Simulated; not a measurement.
AlHCl₃: several calculations on one system

### Relaxation

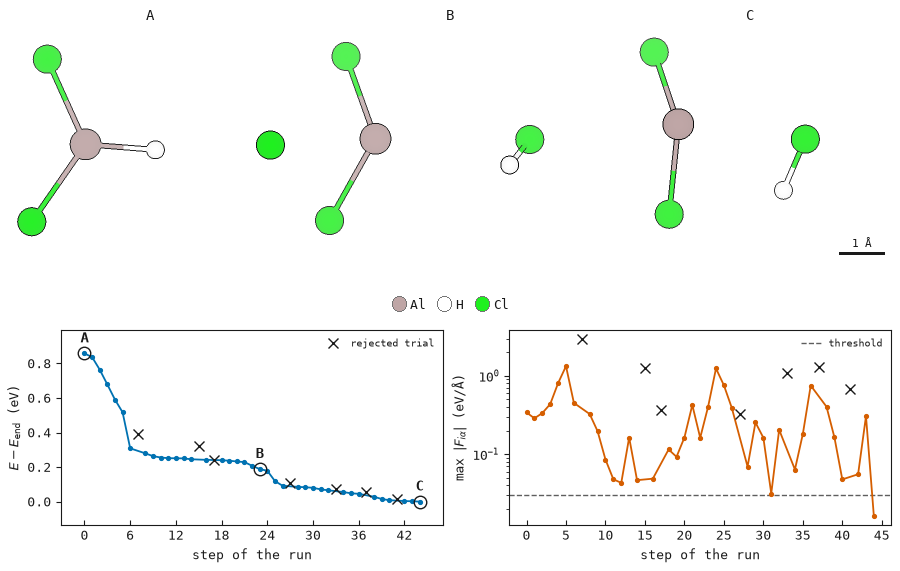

Frames of a relaxation of AlHCl$_{3}$ (multiplicity 2), marked on the history of the run. A ball-and-stick model, seen face on.

The run was meant to prepare an end point of a later path (reaction) calculation, from a guessed geometry; whether the relaxed structure still is that end point isn't judged here.

Method: UKS B3LYP/def2-SVP.

The input:
```yaml
crystal:
  periodic: [false, false, false]
  atoms:
    - { symbol: Al, position_ang: [0.037716, -0.003721, -0.111345] }
    - { symbol: H, position_ang: [0.096768, -0.016433, 1.451451] }
    - { symbol: Cl, position_ang: [1.820103, 0.00546, -1.223163] }
    - { symbol: Cl, position_ang: [-1.834279, 0.005369, -1.062624] }
    - { symbol: Cl, position_ang: [-0.120308, 0.009325, 4.005681] }
magnetization:
  spin_polarized: true
  initial_magnetization: 1
basis:
  gaussian: { orbitals: def2-SVP }
hamiltonian:
  xc: b3lyp
relax:
  f_tol: 0.03
  max_steps: 50
```

Command:
```bash
dft run input.yaml --threads 2 --pin off --max-ram 3072MiB --backend cpu --events-out ev --progress --plain --runs-dir out
```

### What happens along the run?

The energy falls by 0.858 eV in 37 accepted moves (44 points after the start). Largest force component: 0.34 eV/Å at the start, 0.016 eV/Å at the end. The line search rejected the trial steps at points 7, 15, 17, 27, 33, 37, 41 of the run, counted from 0. The atom that moves furthest after the best rigid fit is Cl5 (1.46 Å). Largest moves by element: Cl 1.46 Å, H 1.14 Å, Al 0.89 Å. Among the contacts that change: Al1–H2 1.564 → 2.912 Å, H2–Cl5 2.564 → 1.301 Å, Al1–Cl5 4.120 → 2.891 Å, Al1–Cl3 2.101 → 2.162 Å. New bonds form, among them: H2–Cl5 (2.56 → 1.30 Å). Bonds break, among them: Al1–H2 (1.56 → 2.91 Å). Bond angles that change, for instance: Cl3–Al1–Cl4 121.1° → 116.8°. Cost: 90 s on 2 threads of AMD EPYC 7R32 (Zen 2) (shared host), peak memory 0.26 GiB. From step 0 to 23: H2 moves most (1.47 Å), energy −0.669 eV. From step 23 to 44: H2 moves most (1.13 Å), energy −0.188 eV.

```tsv
step	E − E(0), eV	largest force component, eV/Å	note
0	0.0000	0.3417	
1	-0.0212	0.2877	
2	-0.0939	0.3354	
3	-0.1797	0.4365	
4	-0.2672	0.8083	
5	-0.3405	1.3308	
6	-0.5493	0.4524	
7	-0.4665	2.9879	rejected
8	-0.5785	0.3263	
9	-0.5945	0.1973	
10	-0.6024	0.0858	
12	-0.6069	0.0432	
14	-0.6126	0.0467	
15	-0.5376	1.2539	rejected
17	-0.6154	0.3634	rejected
19	-0.6210	0.0928	
21	-0.6289	0.4250	
23	-0.6695	0.4040	
24	-0.6790	1.2446	
26	-0.7659	0.3915	
28	-0.7724	0.0697	
30	-0.7778	0.1627	
31	-0.7868	0.0316	
33	-0.7824	1.0732	rejected
35	-0.8097	0.1813	
37	-0.8017	1.3085	rejected
39	-0.8424	0.1647	
40	-0.8495	0.0478	
42	-0.8545	0.0556	
44	-0.8578	0.0161
```

Limits of the set-up: the start holds two separate molecules, 2.6 Å apart at their closest, whose relative position is a soft coordinate and is computed without a dispersion correction.

### Relaxation

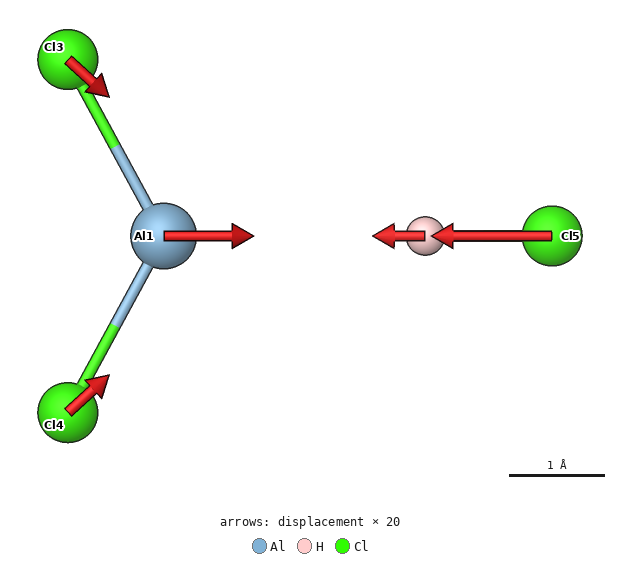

This is a relaxation of AlHCl3 (multiplicity 2). The starting structure is drawn; red arrows show the displacements, magnified 20 times. The two geometries are superimposed by the best rigid fit.

Style: ball-and-stick. Shown face on.

The run was meant to prepare an end point of a later path (reaction) calculation, from a guessed geometry; whether the relaxed structure still is that end point isn't judged here.

All numbers below come from UKS B3LYP/def2-SVP. (collinear spin; force threshold 0.03 eV/Å; at most 50 steps)

**What happened in the run?**

The energy falls by 2.12 kJ/mol in 4 accepted moves (5 points after the start). Largest force component: 1 eV/Å at the start, 0.009 eV/Å at the end. The line search rejected the trial step at point 4 of the run, counted from 0. A Cl atom moves most after the best rigid fit: 0.064 Å. By element the largest moves are Cl 0.064 Å, Al 0.048 Å, H 0.028 Å. Among the contacts that change: Cl–H 1.338 → 1.302 Å, Al–Cl 2.119 → 2.114 Å. The run took 13 s on 2 threads of AMD EPYC 7R32 (Zen 2), with other jobs on the host, peak memory 0.24 GiB.

Limits of the set-up: the start holds two separate molecules, 2.8 Å apart at their closest, whose relative position is a soft coordinate and is computed without a dispersion correction.

### Path

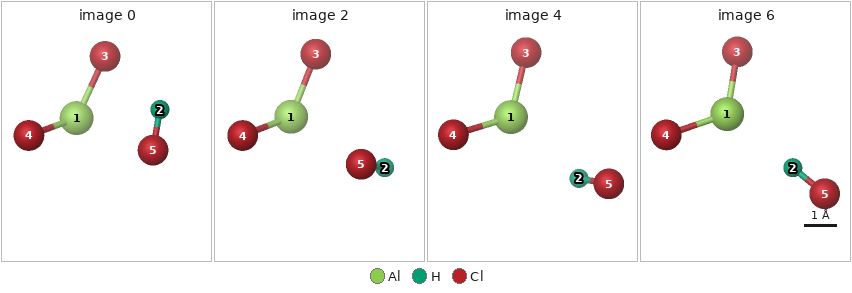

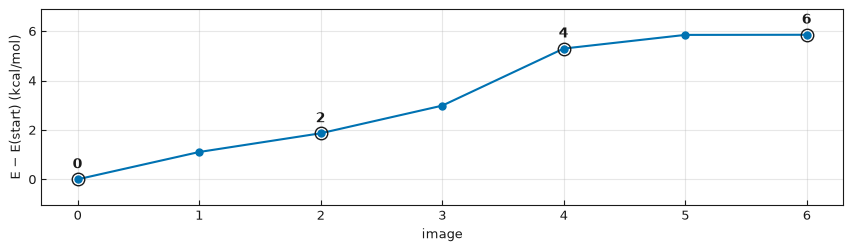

A search for the minimum-energy path of AlHCl3 (multiplicity 2), made up at the start of AlCl₂ and HCl by the nudged elastic band. Images are numbered from 0 (start) to 6 (end). A ball-and-stick model, seen at a tilt.

Level of theory: UKS B3LYP/def2-SVP.

Input file:
```yaml
crystal:
  periodic: [false, false, false]
  atoms:
    - { symbol: Al, position_ang: [-0.287012, -0.689182, -0.345917] }
    - { symbol: H, position_ang: [0.823678, 0.205335, 2.193104] }
    - { symbol: Cl, position_ang: [1.680931, 0.201708, -0.260741] }
    - { symbol: Cl, position_ang: [-1.872994, 0.550924, -1.040025] }
    - { symbol: Cl, position_ang: [-0.344603, -0.268786, 2.513579] }
magnetization:
  spin_polarized: true
  initial_magnetization: 1
basis:
  gaussian: { orbitals: def2-SVP }
hamiltonian:
  xc: b3lyp
neb:
  order_check: false
  images: 5
  f_tol: 0.05
  max_iterations: 60
  final_atoms:
    - { symbol: Al, position_ang: [0.01935843, 0.0757065, -0.30390479] }
    - { symbol: H, position_ang: [-0.03715608, -0.1453097, 2.36996425] }
    - { symbol: Cl, position_ang: [1.87687215, 0.01242083, -1.31030783] }
    - { symbol: Cl, position_ang: [-1.79449227, 0.30974892, -1.36332876] }
    - { symbol: Cl, position_ang: [-0.06458223, -0.25256755, 3.66757713] }
  initial_path:
    images:
      - { positions_ang: [[-0.287012, -0.689182, -0.345917], [0.823678, 0.205335, 2.193104], [1.680931, 0.201708, -0.260741], [-1.872994, 0.550924, -1.040025], [-0.344603, -0.268786, 2.513579]] }
      - { positions_ang: [[-0.18012658, -0.43778823, -0.22914724], [0.5271656, 0.0944774, 2.06253667], [1.79329504, 0.14489597, -0.51129316], [-1.85804332, 0.47913977, -1.09095445], [-0.28229075, -0.28072591, 2.82885817]] }
      - { positions_ang: [[-0.07324116, -0.18639446, -0.11237747], [0.2306532, -0.0163802, 1.93196935], [1.90565908, 0.08808395, -0.76184532], [-1.84309263, 0.40735554, -1.1418839], [-0.2199785, -0.29266583, 3.14413734]] }
      - { positions_ang: [[0.03364426, 0.06499931, 0.00439229], [-0.06585919, -0.1272378, 1.80140202], [2.01802313, 0.03127192, -1.01239748], [-1.82814195, 0.33557131, -1.19281335], [-0.15766625, -0.30460574, 3.45941652]] }
      - { positions_ang: [[0.02888232, 0.06856837, -0.0983734], [-0.05629149, -0.13326177, 1.99092276], [1.9709728, 0.02498823, -1.11170093], [-1.81692539, 0.32696385, -1.24965182], [-0.12663824, -0.28725968, 3.52880339]] }
      - { positions_ang: [[0.02412037, 0.07213743, -0.2011391], [-0.04672378, -0.13928573, 2.18044351], [1.92392248, 0.01870453, -1.21100438], [-1.80570883, 0.31835638, -1.30649029], [-0.09561024, -0.26991361, 3.59819026]] }
      - { positions_ang: [[0.01935843, 0.0757065, -0.30390479], [-0.03715608, -0.1453097, 2.36996425], [1.87687215, 0.01242083, -1.31030783], [-1.79449227, 0.30974892, -1.36332876], [-0.06458223, -0.25256755, 3.66757713]] }
```

Run as
```bash
dft run input.yaml --threads 2 --pin off --max-ram 3072MiB --backend cpu --events-out ev --progress --plain --runs-dir out
```

Question: Describe the mechanism and the energy profile.

Answer: No bond forms or breaks between the ends. No barrier shows: the energy is highest at the end, and the end lies 5.85 kcal/mol above the start. The band converged in 15 iterations. The largest component of the band force went from 3.6 to 0.048 eV/Å.
